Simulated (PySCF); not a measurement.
## Electronic structure of C4H6ClO2Si (doublet) in real space

```csv
atom,x (Å),y (Å),z (Å)
C,2.7298,0.6069,0.0405
C,1.4630,0.6303,-0.1844
C,0.4049,-0.2372,0.5063
C,-0.2820,-1.1546,-0.5339
O,-1.4672,-0.5301,-0.9370
Si,-1.9644,0.5725,0.1663
Cl,-2.3930,2.3026,-0.7098
O,-0.5874,0.5828,1.0530
H,3.4320,0.0933,0.6537
H,1.0150,1.3054,-0.9045
H,0.8622,-0.8169,1.3124
H,0.3498,-1.3164,-1.4097
H,-0.5247,-2.1202,-0.0789
H,-3.0384,0.0812,1.0037
```

Geometry: GFN2-xTB.

Method: UKS B3LYP, pcH-1 on C Cl H O Si, non-relativistic, mean-field spin-orbit, GIAO in PySCF 2.14.0, density-fitted response routines.

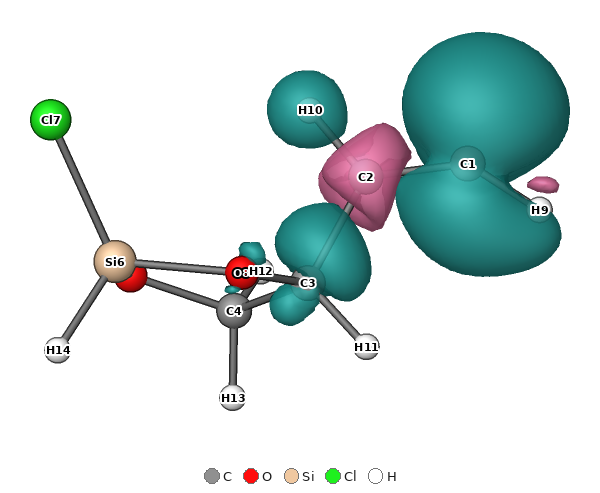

Figure 1. Isosurfaces of the spin density at +0.02 (teal) and −0.02 e/Å³ (pink), seen at a tilt.

Which atoms carry the spin?

The unpaired spin (1 electron) lies mostly on C1 (about 0.8), in electrons by Hirshfeld's partition.

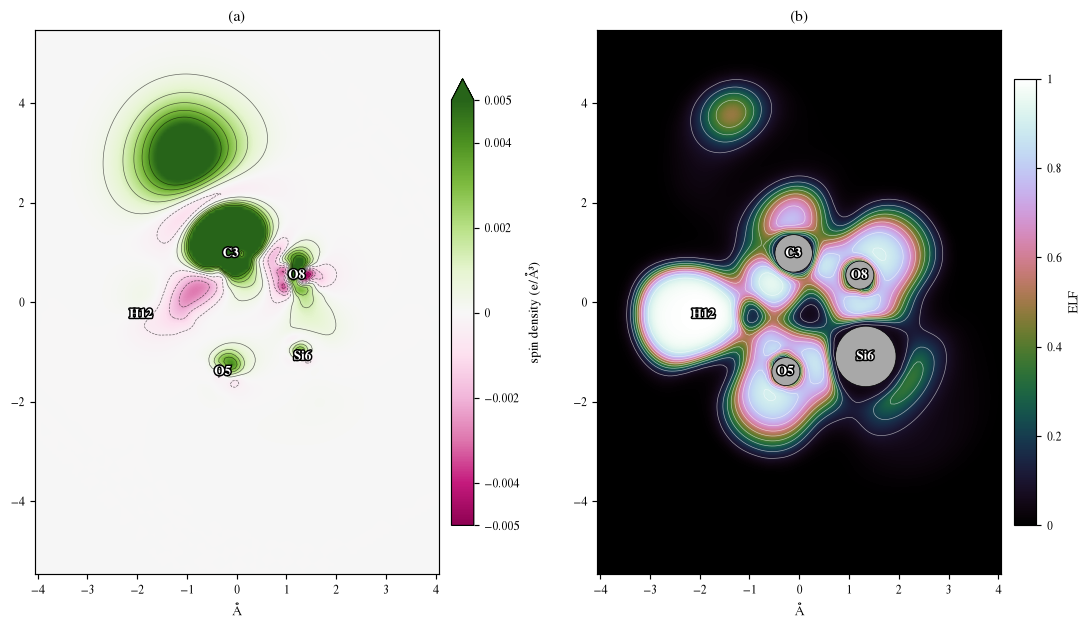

Figure 2. (a) spin density; (b) ELF on the plane of atoms C3, O8 and Si6. Grey discs cover the atomic cores in the ELF map.

What does the map show?

- The plane passes through C, O, Si and H nuclei.
- C–O (1.40 Å): the ELF peaks at about 0.85 between the atoms; a shared but strongly polarised pair.
- Si–O (1.64 Å): the ELF peaks at about 0.85 between the atoms; a polar covalent bond.
- The ELF also peaks beside O5 and O8, away from the bonds: non-bonding electrons, paired or unpaired.

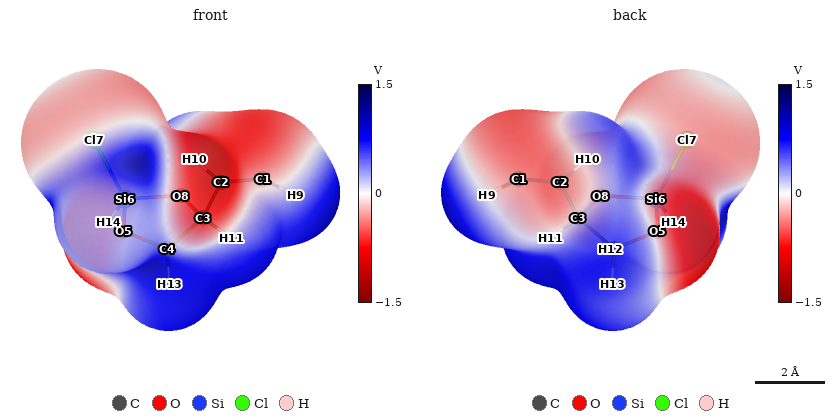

Figure 3. The molecular electrostatic potential painted on the density surface at 0.001 e/bohr³, seen from the front and from behind; the colour scale runs from red (negative) to blue (positive).

Which sites attract a positive test charge, and which a negative one?

A positive charge is drawn to the negative regions and a negative charge to the positive ones. The most negative region (about −1.1 V, or −25 kcal/mol for a unit charge) lies over O5 and O8, the most positive (about +1.1 V, or +25 kcal/mol for a unit charge) over Si6 and H9.

Cost: the PySCF run behind this (14 atoms in its input) needed 1.7 min on one thread of Arm Neoverse V2, with a peak memory of 0.98 GiB. The host was shared with other jobs.
